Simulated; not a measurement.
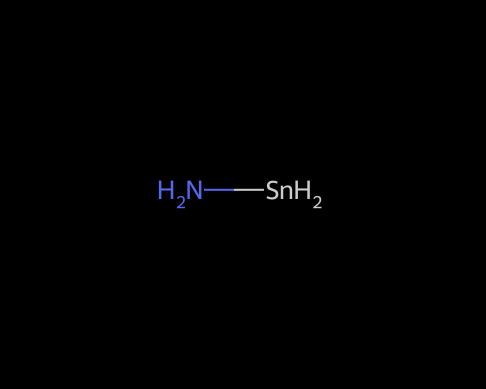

The drawing above gives the connectivity. The species is neutral and a spin doublet. The computed structure is the end point of a PBE-D4/def2-SVP optimisation. No frequency run is at hand to confirm it as a minimum.

What does the molecule look like in three dimensions?

It has 6 atoms: 4 hydrogen, 1 nitrogen and 1 tin (H4NSn). As SMILES it reads `[NH2][SnH2]`. The point group is Cs. It is an open-shell species. Coordination: 1 N trigonal pyramidal; 1 Sn trigonal pyramidal.

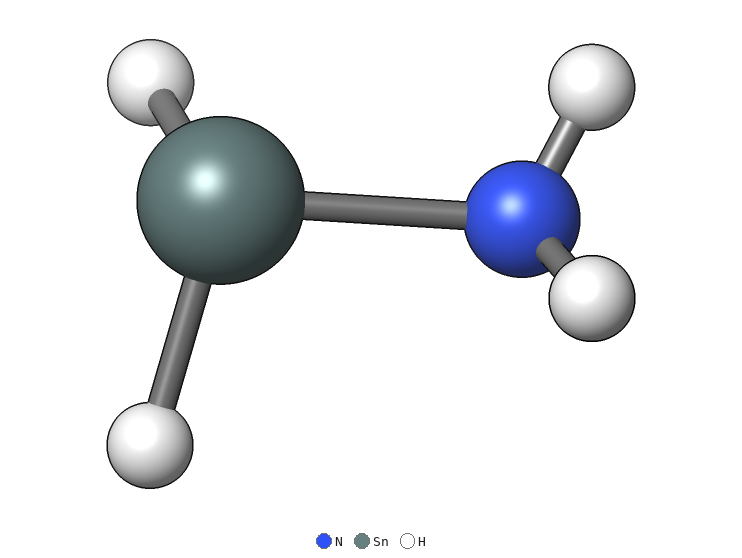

The run behind this (6 atoms in its input) took 6 s on 4 threads (processor not recorded). The program was a development build.
